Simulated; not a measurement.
Input

```
crystal:
  periodic: [false, false, false]
  atoms:
    - {symbol: Al, position_ang: [-0.558972, -0.369378, -0.674543]}
    - {symbol: C, position_ang: [0.955299, 0.222529, 1.516497]}
    - {symbol: C, position_ang: [-0.960940, -2.073053, -0.321017]}
    - {symbol: H, position_ang: [1.285426, -0.493670, 0.751214]}
    - {symbol: C, position_ang: [-0.295117, 1.396740, -1.443177]}
    - {symbol: H, position_ang: [-0.137109, 0.306216, 1.575962]}
    - {symbol: H, position_ang: [1.288596, -0.176913, 2.473562]}
    - {symbol: H, position_ang: [1.395609, 1.199526, 1.330820]}
    - {symbol: H, position_ang: [-1.576910, -2.684669, -0.973605]}
    - {symbol: H, position_ang: [-0.649115, -2.572033, 0.591770]}
    - {symbol: H, position_ang: [-0.808754, 1.455119, -2.407177]}
    - {symbol: H, position_ang: [0.762742, 1.606516, -1.617276]}
    - {symbol: H, position_ang: [-0.700653, 2.183267, -0.802829]}
basis:
  gaussian: {orbitals: def2-TZVPP}
hamiltonian: {xc: pbe0, dispersion: d4}
output: {orbitals: {seedname: orbitals}}
```

Launched as:

```sh
dft run in.yaml --threads 4 --pin off --events-out ev --progress --plain --max-ram 9574MiB
```

The product side of a reaction path; geometry: PBE0-D4/def2-TZVP.

All numbers below come from RKS PBE0-D4/def2-TZVPP.

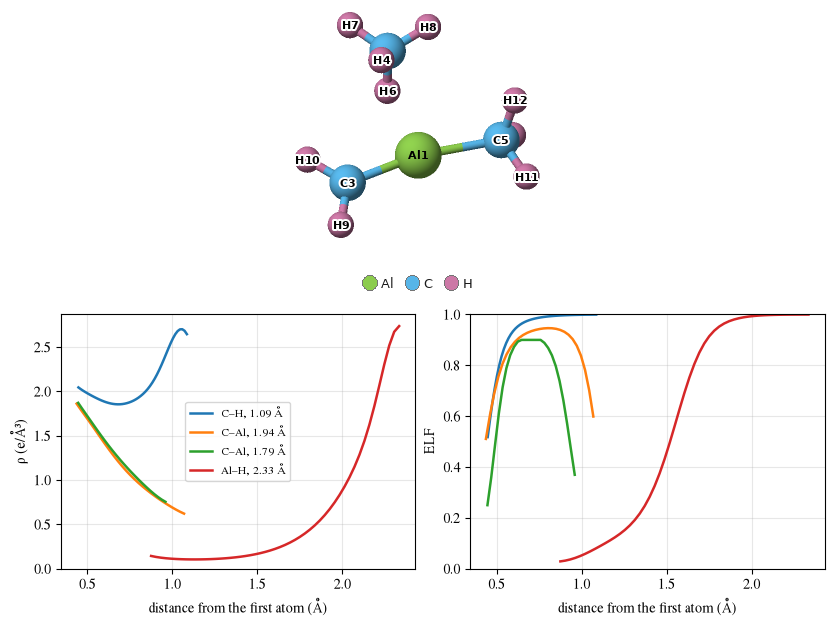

C2H5Al···CH4. Electron density and electron localisation function along straight lines between neighbouring atoms. The curves leave out the atomic cores. The structure is drawn too.

Question: Compare the contacts.

Answer: C–H (1.09 Å): ρ at the midpoint is about 1.9 e/Å³; the ELF climbs to about 1 towards the hydrogen, as it does in any bond to H (an ordinary covalent bond to hydrogen).
C–Al (1.94 Å): ρ is about 0.72 e/Å³ halfway; the ELF peaks at about 0.95 between the atoms; a shared but strongly polarised pair.
C–Al (1.79 Å): ρ at the midpoint is about 0.84 e/Å³; the ELF peaks at about 0.90 in the valence shell of C, 0.6 Å from its nucleus, and is about 0.65 at the midpoint.
Al1···H4 (2.33 Å): the density falls to about 0.1 e/Å³ on the way; the ELF climbs to about 1 towards the hydrogen.

Timing: a run of the PBE0-D4/def2-TZVPP calculation behind this (13 atoms in its input) needed 2.2 s (wall time) on 4 threads of Arm Neoverse V2. The host was shared with other jobs. The program was a development build.
